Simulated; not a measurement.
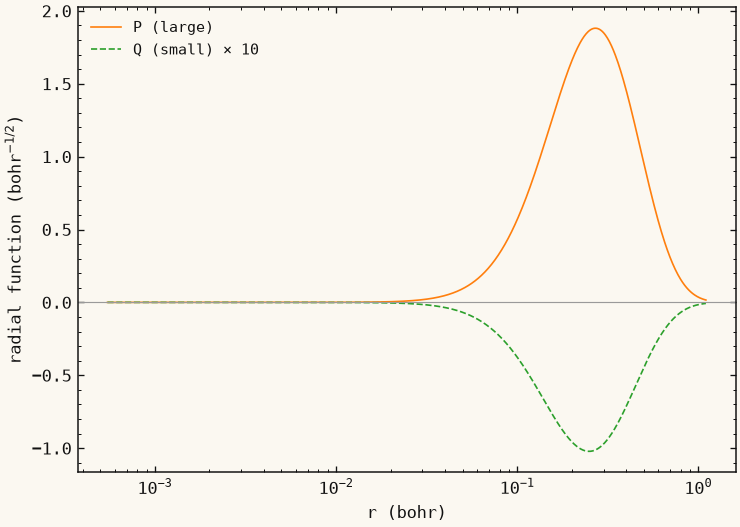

U with charge +37.75 in the configuration [Kr] 4d10 4f8.25 (4f5/2: 6, 4f7/2: 2.25). The calculation used the in-house radial solver at this level: Dirac Kohn-Sham, PBE, spin-unpolarised, spherical densities, point nucleus.

The plot shows the large and small radial components of one occupied spinor.

Q: Which spinor (n, l, j) is it?

Answer: It is 4f7/2. The spinor has κ = −4: the large component has l = 3 and 0 radial nodes, the small one has l = 4. The small component carries 0.28 % of the norm; ⟨r⟩ = 0.320 bohr and the eigenvalue is −1636 eV. The nodes of P give n − l − 1 and its extent picks the shell; Q has as many nodes as P for κ < 0 and one more for κ > 0.

Time and hardware: the run behind this needed 0.07 s on one thread (processor not recorded).
